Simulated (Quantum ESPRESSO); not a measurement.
# Ionisation energy and electron affinity at BN(110), part 3 of 6

Wanted: ionisation energy, electron affinity and surface tilt of BN(110).

Quantum ESPRESSO 7.5; plane-wave DFT, PBE, GBRV ultrasoft pseudopotentials.

So far. Step 5 (Relaxing the ions): The relaxation lowers the energy by 121 meV an atom. On the free atoms the largest force ends at 0.027 eV/Å.

### Step 6. Ground state of the relaxed slab

The relaxed slab, with empty bands to show its gap.

scf.in reads:

```
&control
  prefix = 'scf'
  outdir = './out'
  pseudo_dir = './pseudo'
  calculation = 'scf'
  tprnfor = .true.
/
&system
  ibrav = 0
  nat = 18
  ntyp = 2
  ecutwfc = 40
  ecutrho = 200
  occupations = 'smearing'
  smearing = 'fd'
  degauss = 0.002
  nbnd = 44
/
&electrons
  conv_thr = 1e-08
  mixing_beta = 0.4
  electron_maxstep = 120
  mixing_mode = 'plain'
/
ATOMIC_SPECIES
  B   10.8100  b_pbe_v1.4.uspp.F.UPF
  N   14.0070  n_pbe_v1.2.uspp.F.UPF
CELL_PARAMETERS angstrom
  3.63000000000000 0.00000000000000 0.00000000000000
  0.00000000000000 2.56679761570717 0.00000000000000
  0.00000000000000 0.00000000000000 26.26719046282867
ATOMIC_POSITIONS crystal
  B   0.050188782100 0.000000000000 0.313415942000
  N   0.232963899500 0.500000000000 0.305306182900
  B   0.501719038400 0.500000000000 0.351608057800
  N   0.744078572600 0.000000000000 0.352521722700
  B   0.002115923100 0.000000000000 0.402979460300
  N   0.250848507100 0.500000000000 0.402593295600
  B   0.500000000000 0.500000000000 0.451140613600
  N   0.750000000000 0.000000000000 0.451140613600
  B   0.000000000000 0.000000000000 0.500000000000
  N   0.250000000000 0.500000000000 0.500000000000
  B   0.500000000000 0.500000000000 0.548859386400
  N   0.750000000000 0.000000000000 0.548859386400
  B   0.002115923100 0.000000000000 0.597020539700
  N   0.250848507100 0.500000000000 0.597406704400
  B   0.501719038400 0.500000000000 0.648391942200
  N   0.744078572600 0.000000000000 0.647478277300
  B   0.050188782100 0.000000000000 0.686584058000
  N   0.232963899500 0.500000000000 0.694693817100
K_POINTS automatic
  4 6 1 0 0 0
```

On the command line:

```console
$ OMP_NUM_THREADS=1 mpirun -n 4 pw.x -nk 2 -in scf.in > scf.out
```

The program printed:

```text
[banner, memory and clock lines left out]
Program PWSCF v.7.5 starts
[citation notice left out]

[...]
Message from routine setup:
[...]
bravais-lattice index     =            0
     lattice parameter (alat)  =       6.8597  a.u.
     unit-cell volume          =    1651.6137 (a.u.)^3
     number of atoms/cell      =           18
     number of atomic types    =            2
     number of electrons       =        72.00
     number of Kohn-Sham states=           44
     kinetic-energy cutoff     =      40.0000  Ry
     charge density cutoff     =     200.0000  Ry
     scf convergence threshold =      1.0E-08
     mixing beta               =       0.4000
     number of iterations used =            8  plain     mixing
     Exchange-correlation= SLA  PW   PBE  PBE
                           (   1   4   3   4   0   0   0)

[...]
PseudoPot. # 1 for B  read from file:
     ./pseudo/b_pbe_v1.4.uspp.F.UPF
     Pseudo is Ultrasoft + core correction, Zval =  3.0
     Generated by new atomic code, or converted to UPF format
     Using radial grid of  781 points,  4 beta functions with:
                l(1) =   0
                l(2) =   0
                l(3) =   1
                l(4) =   1
     Q(r) pseudized with  8 coefficients,  rinner =    1.100   1.100   1.100

     PseudoPot. # 2 for N  read from file:
     ./pseudo/n_pbe_v1.2.uspp.F.UPF
     Pseudo is Ultrasoft + core correction, Zval =  5.0
     Generated by new atomic code, or converted to UPF format
     Using radial grid of  729 points,  4 beta functions with:
                l(1) =   0
                l(2) =   0
                l(3) =   1
                l(4) =   1
     Q(r) pseudized with  8 coefficients,  rinner =    0.900   0.900   0.900

     atomic species   valence    mass     pseudopotential
     B                 3.00    10.81000     B ( 1.00)
     N                 5.00    14.00700     N ( 1.00)

      4 Sym. Ops. (no inversion) found

[...]
number of k points=    12  Fermi-Dirac smearing, width (Ry)=  0.0020
[...]
Dense  grid:    78793 G-vectors     FFT dimensions: (  32,  24, 225)

     Smooth grid:    56379 G-vectors     FFT dimensions: (  27,  20, 200)

     Initial potential from superposition of free atoms

     starting charge      71.9974, renormalised to      72.0000

     negative rho (up, down):  7.568E-05 0.000E+00
     Starting wfcs are   72 randomized atomic wfcs

     per-process dynamical memory:    53.2 Mb

     Self-consistent Calculation

     iteration #  1     ecut=    40.00 Ry     beta= 0.40
     Davidson diagonalization with overlap
     ethr =  1.00E-02,  avg # of iterations =  2.6

     negative rho (up, down):  9.006E-05 0.000E+00

     total energy              =    -239.80068198 Ry
     estimated scf accuracy    <       2.38938493 Ry

     iteration #  2     ecut=    40.00 Ry     beta= 0.40
[...]
negative rho (up, down):  2.208E-04 0.000E+00

[...]
total energy              =    -240.14874881 Ry
     estimated scf accuracy    <       0.17958893 Ry

     iteration #  3     ecut=    40.00 Ry     beta= 0.40
[...]
negative rho (up, down):  3.326E-04 0.000E+00

[...]
total energy              =    -240.15111462 Ry
     estimated scf accuracy    <       0.05578968 Ry

     iteration #  4     ecut=    40.00 Ry     beta= 0.40
[...]
negative rho (up, down):  3.970E-04 0.000E+00

[...]
total energy              =    -240.15440126 Ry
     estimated scf accuracy    <       0.00739092 Ry

     iteration #  5     ecut=    40.00 Ry     beta= 0.40
[...]
negative rho (up, down):  4.283E-04 0.000E+00

[...]
total energy              =    -240.15547433 Ry
     estimated scf accuracy    <       0.00129284 Ry

     iteration #  6     ecut=    40.00 Ry     beta= 0.40
[...]
negative rho (up, down):  4.516E-04 0.000E+00

[...]
total energy              =    -240.15560299 Ry
     estimated scf accuracy    <       0.00013910 Ry

[...]
iteration #  9     ecut=    40.00 Ry     beta= 0.40
[...]
negative rho (up, down):  4.752E-04 0.000E+00

[...]
total energy              =    -240.15565412 Ry
     estimated scf accuracy    <       0.00000456 Ry

     iteration # 10     ecut=    40.00 Ry     beta= 0.40
[...]
negative rho (up, down):  4.776E-04 0.000E+00

[...]
total energy              =    -240.15565470 Ry
     estimated scf accuracy    <       0.00000012 Ry

     iteration # 11     ecut=    40.00 Ry     beta= 0.40
[...]
negative rho (up, down):  4.789E-04 0.000E+00

[...]
total energy              =    -240.15565472 Ry
     estimated scf accuracy    <       0.00000037 Ry

     iteration # 12     ecut=    40.00 Ry     beta= 0.40
[...]
negative rho (up, down):  4.810E-04 0.000E+00

[...]
End of self-consistent calculation

          k = 0.0000 0.0000 0.0000 (  6987 PWs)   bands (ev):

   -19.1099 -18.5807 -17.7714 -16.6412 -15.2198 -14.0964 -13.7290 -13.5005
   -13.4837  -7.9058  -7.4805  -7.1205  -7.0976  -6.6329  -5.8154  -5.7579
    -5.3545  -4.2155  -4.1487  -4.0046  -3.7624  -3.4242  -3.2587  -3.2477
    -2.4610  -1.8950  -1.8507  -1.4714  -0.6593  -0.3503  -0.1705  -0.0792
     0.3902   0.6940   1.0707   1.1788   5.6138   6.3125   6.6338   6.9287
     7.4154   7.9219   8.0475   8.7462

          k = 0.0000 0.2357 0.0000 (  7046 PWs)   bands (ev):

   -18.6692 -18.1493 -17.3572 -16.2550 -14.8819 -13.8476 -13.6115 -13.3611
   -13.3480  -7.5445  -7.1500  -6.8851  -6.8170  -6.3306  -5.6443  -5.6114
    -5.4665  -5.3036  -5.0484  -4.7385  -4.0608  -3.9750  -3.8284  -3.2436
    -3.0439  -2.8374  -2.1319  -1.9807  -1.8550  -1.4727  -1.2473  -1.0646
    -0.7855  -0.3283   0.6656   0.7895   6.1945   6.3751   7.4388   7.8178
     8.0611   8.3277   8.6617   8.9562

[...]
the Fermi energy is     1.8097 ev

!    total energy              =    -240.15565480 Ry
     estimated scf accuracy    <          9.8E-10 Ry
     smearing contrib. (-TS)   =      -0.00000000 Ry
     internal energy E=F+TS    =    -240.15565480 Ry

     The total energy is F=E-TS. E is the sum of the following terms:
     one-electron contribution =   -5112.01083558 Ry
     hartree contribution      =    2582.34520808 Ry
     xc contribution           =     -76.56808031 Ry
     ewald contribution        =    2366.07805301 Ry

     convergence has been achieved in  12 iterations

     negative rho (up, down):  4.810E-04 0.000E+00

     Forces acting on atoms (cartesian axes, Ry/au):

     atom    1 type  1   force =     0.00058935    0.00000000   -0.00040685
     atom    2 type  2   force =     0.00083483    0.00000000   -0.00065756
     atom    3 type  1   force =     0.00028208    0.00000000   -0.00043972
     atom    4 type  2   force =     0.00040928    0.00000000   -0.00024677
     atom    5 type  1   force =    -0.00018091    0.00000000    0.00006681
     atom    6 type  2   force =    -0.00013319    0.00000000   -0.00004946
     atom    7 type  1   force =    -0.00198771    0.00000000   -0.00061934
     atom    8 type  2   force =    -0.00205177    0.00000000    0.00174542
     atom    9 type  1   force =     0.00302100    0.00000000    0.00000000
     atom   10 type  2   force =     0.00145508    0.00000000    0.00000000
     atom   11 type  1   force =    -0.00198771    0.00000000    0.00061934
     atom   12 type  2   force =    -0.00205177    0.00000000   -0.00174542
     atom   13 type  1   force =    -0.00018091    0.00000000   -0.00006681
     atom   14 type  2   force =    -0.00013319    0.00000000    0.00004946
     atom   15 type  1   force =     0.00028208   -0.00000000    0.00043972
     atom   16 type  2   force =     0.00040928    0.00000000    0.00024677
     atom   17 type  1   force =     0.00058935    0.00000000    0.00040685
     atom   18 type  2   force =     0.00083483    0.00000000    0.00065756

     Total force =     0.006231     Total SCF correction =     0.000044

[...]
```

Run time: 27 s. Hardware: 4 MPI ranks of Arm Neoverse V1, shared host; peak memory 0.4 GiB; 1.8 min of CPU time.

This step gave:

* Fermi energy: 1.810 eV
* valence top, on the run's zero: 1.179 eV
* conduction bottom, on the run's zero: 3.673 eV
* gap by band count: 2.494 eV

The program's own clock; routines nest. Time by routine:

```
     routine  wall time (s)  calls
       PWSCF          26.13      1
   electrons          24.52      1
     c_bands          21.38     12
     cegterg          19.89     72
       h_psi             13    397
        fftw           9.54  21754
    vloc_psi           8.96    397
      calbec           2.89    493
    sum_band           2.52     12
h_psi:calbec           2.02    397
  add_vuspsi           1.97    397
       s_psi           1.96    397
    init_run           1.11      1
     wfcinit            0.9      1
```

The run needed 12 iterations to bring the estimated error under 1e-08 Ry; the largest force on any atom, held or free, is 0.08 eV/Å.

### Step 7. Potential by pp.x of the relaxed slab

pot.in reads:

```
&inputpp
  prefix = 'scf'
  outdir = './out'
  filplot = 'pot.dat'
  plot_num = 11
/
```

On the command line:

```console
$ OMP_NUM_THREADS=1 mpirun -n 4 pp.x -in pot.in > pot.out
```

The program printed:

```text
[banner, memory and clock lines left out]
Program POST-PROC v.7.5 starts
[citation notice left out]

[...]
./out/scf.save/

[...]
negative rho (up, down):  4.810E-04 0.000E+00

     Calling punch_plot, plot_num =  11
     Writing data to file  pot.dat
     Message from routine chdens:
     namelist plot not found or invalid, exiting
```

Run time: 0.8 s. Hardware: 4 MPI ranks; peak memory 0.1 GiB; 2.9 s of CPU time.

This step gave:

- slope of the potential above: 5.19e-6 eV/Å
- upper vacuum line continued to the top atoms, over the valence top: 6.666 eV
- slope of the potential below: 4.25e-6 eV/Å
- lower vacuum line continued to the bottom atoms, over the valence top: 6.666 eV
- vacuum level at the upper face over the valence top of the mesh: 6.666 eV
- vacuum level at the lower face over the valence top of the mesh: 6.666 eV

The potential energy, planar mean oscillates, so the rows of the table below give means over windows of 1.28 Å about each position, cut where the curve ends. Its maxima inside the range that stand out by 2 % of the span (Å: eV): 8.6: -6.80, 9.9: -3.20, 11.2: -4.00, 12.5: -3.83, 13.8: -3.83, 15.1: -4.00, 16.3: -3.20, 17.6: -6.80. Its minima: 8.2: -13.0, 9.2: -15.4, 10.6: -14.9, 11.9: -14.9, 13.2: -14.9, 14.4: -14.9, 15.6: -14.9, 17.0: -15.4, 18.1: -13.0.

Electrostatic potential energy of an electron; zero at the highest filled level of the SCF mesh. The potential energy, planar mean by z; means over each step:

```csv
z (Å),"potential energy, planar mean (eV)"
0.64,6.67
1.92,6.67
3.20,6.67
4.48,6.67
5.76,6.63
7.04,4.26
8.32,-9.42
9.60,-9.16
10.88,-9.40
12.16,-9.37
13.44,-9.37
14.72,-9.46
16.00,-8.97
17.28,-10.8
18.56,-4.31
19.84,6.35
21.12,6.66
22.40,6.67
23.68,6.67
24.96,6.67
```

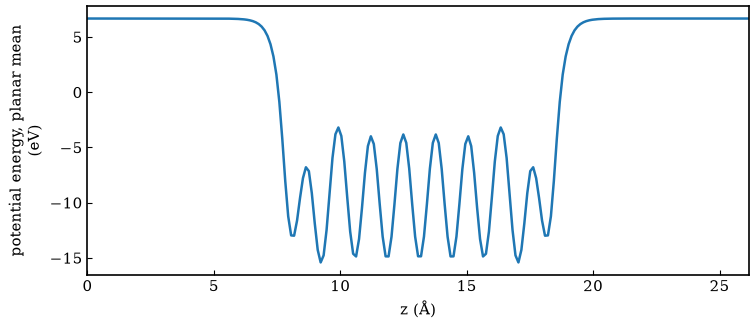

Potential energy, planar mean against z.

The vacuum is flat to 0.1 meV/Å, so its level is well defined. Inside the slab the curve depends on the local part of the pseudopotentials; only the vacuum level has a meaning of its own.

### Step 8. Macroscopic average

average.x takes the planar mean and smooths it over a window of one repeat.

avg.in reads:

```
1
pot.dat
1.0
409
3
4.8505445110
```

On the command line:

```console
$ OMP_NUM_THREADS=1 average.x < avg.in > avg.out
```

The program printed:

```text
[banner, memory and clock lines left out]
Program AVERAGE v.7.5 starts
[citation notice left out]

[...]
Reading header from file  pot.dat
     Reading data from file  pot.dat
     Output written to file avg.dat

[...]
```

Elapsed: 0.52 s, on 1 MPI rank; peak memory 0.11 GiB.

Numbers from this step:

```
average.x's running mean in the middle layers, on the run's own zero                  : -8.210 eV
mean potential by an exact Fourier window in the middle layers, on the run's own zero : -8.212 eV
```

Electrostatic potential energy of an electron; zero at the highest filled level of the SCF mesh; window 2.5668 Å. The potential energy, running mean by z:

```csv
z (Å),"potential energy, running mean (eV)"
0,6.67
2,6.67
4,6.67
6,6.37
8,-5.13
10,-9.59
12,-9.33
14,-9.46
16,-9.23
18,-7.23
20,5.95
22,6.66
24,6.67
26,6.67
```

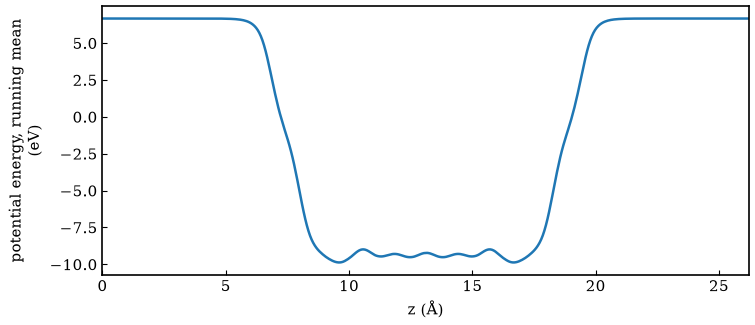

Potential energy, running mean, plotted against z.

Where the running mean is not flat inside, average.x's window, rounded to the grid, doesn't match the spacings there.

[end of part 3 of 6]

[Logs are printed without paths, hosts, clocks, repeated set-up lines and the standing remarks that a program may print on its own settings, such as how far it seeks lower states.]

[Hosts, paths, dates, database ids (printed as entryN), source tags and the programs' standing remarks are cut or masked in the printed files.]

[Maps of the electrostatic potential energy from the unnamed code leave out the sawtooth potential of an applied field or a dipole correction, so their vacuum need not be flat; planar profiles and work functions include it.]
